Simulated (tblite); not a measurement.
Run report: C$_{3}$H$_{8}$Al (charge +1), frequency calculation

- system: C$_{3}$H$_{8}$Al, charge +1
- method: GFN2-xTB harmonic vibrations, gas phase (tblite 0.8.0)

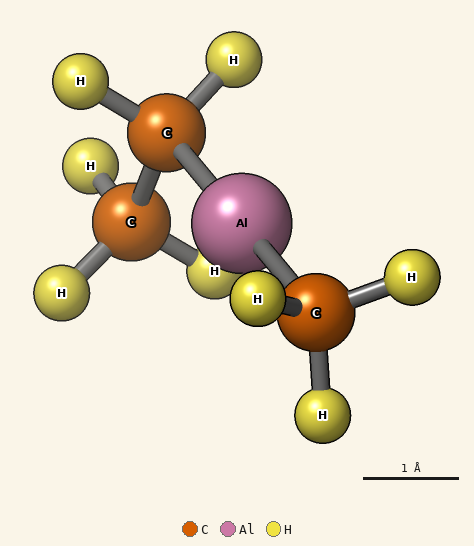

Figure 1. The input geometry (ball-and-stick view, seen at an oblique angle). Sticks mark near contacts.

**Input file**
```
{"job": {"kind": "ir", "xc": "GFN2-xTB", "basis": "xTB"}, "charge": 1, "multiplicity": 1}
C     -1.233898    -0.028606     0.148077
Al     0.686891     0.462694     0.231011
C      2.582167     0.951766     0.315922
C     -1.472155    -1.548241    -0.050304
H     -1.731111     0.300922     1.079012
H     -1.716394     0.528290    -0.676428
H      2.845339     1.659111    -0.486893
H      3.233297     0.069598     0.211028
H      2.823756     1.431433     1.277839
H     -1.037828    -1.903425    -0.984194
H     -2.542462    -1.742276    -0.081881
H     -1.049231    -2.131531     0.767268
```

The first line tells a small driver script what to run in tblite; the rest is the geometry in Å.

Launch command:
```bash
OMP_NUM_THREADS=1 python <driver script> task.json out
```

**Log**
```
mode    cm-1     km/mol
  1      50.4      0.10
  2     121.2      2.41
  3     174.1      0.32
  4     248.0      0.47
  5     249.1      7.11
  6     506.8      1.32
  7     562.0      0.91
  8     601.8     73.75
  9     623.8    114.66
 10     757.9     81.10
 11     899.6      0.04
 12     963.9      8.08
 13     995.5      5.98
 14    1158.5     33.80
 15    1165.3      1.21
 16    1226.8      1.41
 17    1339.9     14.97
 18    1342.3     18.59
 19    1352.6     22.01
 20    1408.1      3.47
 21    1468.4      7.67
 22    1470.0     15.84
 23    2812.5      1.21
 24    2823.5      0.55
 25    2875.2      9.88
 26    2876.8      9.98
 27    2882.5     12.54
 28    3018.2      4.97
 29    3021.5      2.77
 30    3042.5      1.38
ZPE 251.446  H(298)-E 272.236  G(298)-E 172.973 kJ/mol  S 332.93 J/(mol K)
```

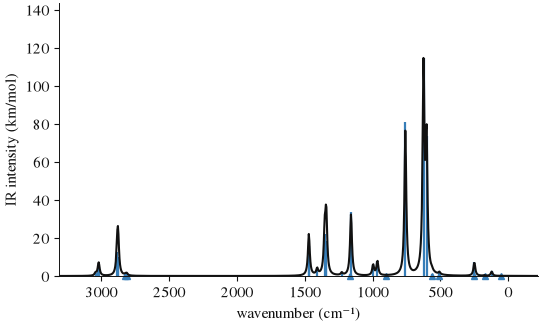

Figure 2. Harmonic infrared spectrum, unscaled: sticks (degenerate modes added up, dark ones marked on the axis) with a Lorentzian envelope of 16 cm⁻¹ full width, scaled to the tallest stick. 30 modes from 50 to 3042 cm⁻¹, none imaginary. The strongest line is at 624 cm⁻¹ (115 km/mol).

**Key numbers**

```json
{"quantity": "outcome", "value": "converged"}
{"quantity": "total energy", "value": "−302.2342 eV"}
{"quantity": "zero-point energy", "value": "60.0970 kcal/mol"}
{"quantity": "hardware", "value": "1 CPU thread, shared host"}
{"quantity": "peak memory", "value": "0.3 GiB"}
```

The GFN2-xTB harmonic vibrations run behind this (12 atoms in its input) took 0.21 s (wall time) on one thread of Arm Neoverse V2. The machine was shared with other jobs, which can slow a run.
